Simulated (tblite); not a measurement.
# [C2H2P3]− (SMILES c1ppc[p-]1): GFN2-xTB

What is the energy change on altering one bond length of [C2H2P3]− at GFN2-xTB? 

Program for the calculation: tblite 0.8.0.

7 further runs of the same task are left out: 7 set aside as unsound or not needed.

### Step 1. The structure to begin with

The species is [C2H2P3]− (7 atoms), meant as a singlet with charge -1. SMILES: `c1ppc[p-]1`. The coordinates come from a GFN2-xTB relaxation.

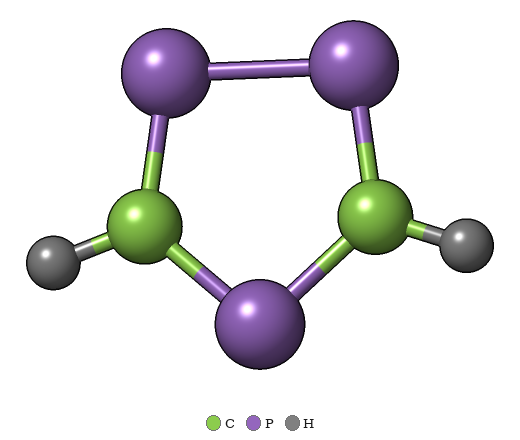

Viewed from a chosen angle; carbon green, phosphorus purple, hydrogen grey.

### Step 2. Energy and forces at GFN2-xTB

script.py reads:

```python
"""GFN2-xTB energy and gradient"""
import json
import numpy as np
from tblite.interface import Calculator
from tblite.interface import symbols_to_numbers

geometry = """
C     -0.861120     0.658980     0.732970
P      0.072020    -0.337580     1.787760
P      1.306370    -1.221330     0.342530
C      0.658140    -0.429420    -1.046610
P     -0.634270     0.717190    -0.980310
H     -1.631800     1.280870     1.175940
H      1.090660    -0.668720    -2.012290
"""
lines = [l.split() for l in geometry.strip().splitlines()]
symbols = [l[0] for l in lines]
numbers = np.array(symbols_to_numbers(symbols))
positions = np.array([l[1:4] for l in lines], float) / 0.5291772

calc = Calculator("GFN2-xTB", numbers, positions, charge=-1, uhf=0)
calc.set("verbosity", 0)
calc.set("accuracy", 0.1)
calc.add("spin-polarization", 1.0)
res = calc.singlepoint()

print(f"E(total): {res.get('energy'):.8f} Eh")
eps = np.atleast_2d(res.get("orbital-energies")) * 27.211386
occ = np.atleast_2d(res.get("orbital-occupations"))
filled = occ.sum(axis=0) if eps.shape[0] == 1 else occ[0]
homo = np.nonzero(filled > 0.5)[0].max()
print(f"HOMO {eps[0, homo]:.4f} eV")
if homo + 1 < eps.shape[1]:
    print(f"LUMO {eps[0, homo + 1]:.4f} eV, gap {eps[0, homo + 1] - eps[0, homo]:.4f} eV")
mu = res.get("dipole") * 2.541746
print(f"dipole: {np.linalg.norm(mu):.4f} D, components " + " ".join(f"{c:.4f}" for c in mu))
q = res.get("charges")
g = res.get("gradient")
print("atom     charge      dE/dx        dE/dy        dE/dz   (Eh/bohr)")
for i, s in enumerate(symbols):
    print(f"{s:<2}{i + 1:<3} {q[i]:9.4f} {g[i, 0]:12.7f} {g[i, 1]:12.7f} {g[i, 2]:12.7f}")
print(f"gradient norm {np.linalg.norm(g):.6f} Eh/bohr")
out = {k: np.asarray(res.get(k)).tolist() for k in ("energy", "gradient", "charges", "dipole", "orbital-energies", "orbital-occupations")}
out.update(symbols=symbols, positions=(positions * 0.529177210903).tolist())
json.dump(out, open("results.json", "w"))
```

The run is started by

```
python script.py
```

The program printed:

```text
E(total): -13.05733996 Eh
HOMO -5.2718 eV
LUMO -2.8470 eV, gap 2.4248 eV
dipole: 2.6649 D, components -1.2335 1.3953 -1.9062
atom     charge      dE/dx        dE/dy        dE/dz   (Eh/bohr)
C 1      0.0246    0.0000430   -0.0000046   -0.0000306
P 2     -0.3297   -0.0001810    0.0001214    0.0001546
P 3     -0.3297    0.0001802   -0.0001257   -0.0001497
C 4      0.0246   -0.0001306    0.0000978   -0.0000230
P 5     -0.3718    0.0000591   -0.0000583   -0.0000175
H 6     -0.0090    0.0000008   -0.0000122    0.0000434
H 7     -0.0089    0.0000285   -0.0000185    0.0000229
gradient norm 0.000428 Eh/bohr
```

Wall time 0.35 s (1 thread of Intel Xeon at 2.50GHz (Skylake/Cascade Lake), shared host).

### Step 3. The distorted shape, same level

run.py reads:

```python
"""GFN2-xTB energy and gradient with ASE"""
import json
import numpy as np
from ase import Atom, Atoms
from tblite.ase import TBLite
from ase.units import kcal, mol as mol_
from ase.units import Debye

mol = Atoms([
    Atom("C", (-0.629927, 0.472422, 0.600085)),
    Atom("P", (0.303213, -0.524138, 1.654875)),
    Atom("P", (1.537563, -1.407888, 0.209645)),
    Atom("C", (0.889333, -0.615978, -1.179495)),
    Atom("P", (-0.403077, 0.530632, -1.113195)),
    Atom("H", (-1.631800, 1.280870, 1.175940)),
    Atom("H", (1.321853, -0.855278, -2.145175)),
])
start = mol.get_positions()

mol.calc = TBLite(method="GFN2-xTB", charge=-1, accuracy=0.1, spin_polarization=1.0)
print(f"Energy: {mol.get_potential_energy() / (kcal / mol_):.6f} kcal/mol")
print(f"Dipole: {np.linalg.norm(mol.get_dipole_moment()) / Debye:.4f} D")
print("Charges:", np.round(mol.get_charges(), 4))
print("Forces (eV/angstrom):")
for a, F in zip(mol, mol.get_forces()):
    print(f"{a.symbol:<2} {F[0]:11.6f} {F[1]:11.6f} {F[2]:11.6f}")
json.dump(dict(energy=mol.get_potential_energy(), forces=mol.get_forces().tolist(), dipole=mol.get_dipole_moment().tolist(), charges=mol.get_charges().tolist(),
               symbols=mol.get_chemical_symbols(), start=start.tolist(), final=mol.positions.tolist()), open("results.json", "w"))
```

The run is started by

```
python run.py
```

The program printed:

```text
------------------------------------------------------------
  cycle        total energy    energy error   density error
------------------------------------------------------------
      1     -12.79095302622  -1.2910703E+01   1.7494451E-01
      2     -12.89833200005  -1.0737897E-01   1.4493892E-01
      3     -13.02523020765  -1.2689821E-01   7.0012434E-02
      4     -13.02183890341   3.3913042E-03   3.8325320E-02
      5     -13.01980979740   2.0291060E-03   2.0449317E-02
      6     -13.02585238636  -6.0425890E-03   4.5840961E-03
      7     -13.02592612440  -7.3738040E-05   1.7260852E-03
      8     -13.02593679879  -1.0674386E-05   4.5960591E-04
      9     -13.02593702785  -2.2905992E-07   2.7836300E-04
     10     -13.02593714605  -1.1820097E-07   6.6167781E-05
     11     -13.02593715693  -1.0884730E-08   3.7798458E-05
     12     -13.02593716085  -3.9191494E-09   1.6973635E-05
     13     -13.02593716144  -5.8790128E-10   7.8566876E-06
     14     -13.02593716169  -2.5389113E-10   1.5899755E-06
------------------------------------------------------------

 total:                                   0.017 sec
Energy: -8173.898975 kcal/mol
Dipole: 3.1634 D
Charges: [ 0.0568 -0.3085 -0.3319  0.0202 -0.3529 -0.0795 -0.0041]
Forces (eV/angstrom):
C    -2.028705    1.623574    1.244882
P    -0.247495    0.210400    0.078008
P    -0.039248    0.030033    0.029499
C    -0.037567    0.032081    0.017478
P    -0.219411    0.174392    0.146265
H     2.593454   -2.087091   -1.527228
H    -0.021027    0.016611    0.011096
```

Run time: 0.43 s. Hardware: 1 thread of Intel Xeon at 2.50GHz (Skylake/Cascade Lake), shared host.

### Step 4. Outcome

Level: GFN2-xTB.

| quantity | value |
| --- | --- |
| first shape: total energy | -13.05734 Eh |
| first shape: HOMO energy | -5.27 eV |
| first shape: LUMO energy | -2.85 eV |
| first shape: HOMO–LUMO gap | 2.42 eV |
| first shape: largest force on an atom | 0.014 eV/Å |
| distorted shape: total energy | -13.02594 Eh |
| distorted shape: largest force on an atom | 3.663 eV/Å |
| energy change with the C1–H6 bond stretched from 1.085 to 1.410 Å | 0.855 eV |

**Reading.** With the C1–H6 bond stretched from 1.085 to 1.410 Å the energy rises by 0.85 eV (19.7 kcal/mol). Mulliken charges (first shape) run from -0.37 on P5 to +0.02 on C4. Mulliken charges (distorted shape) run from -0.35 on P5 to +0.06 on C1.
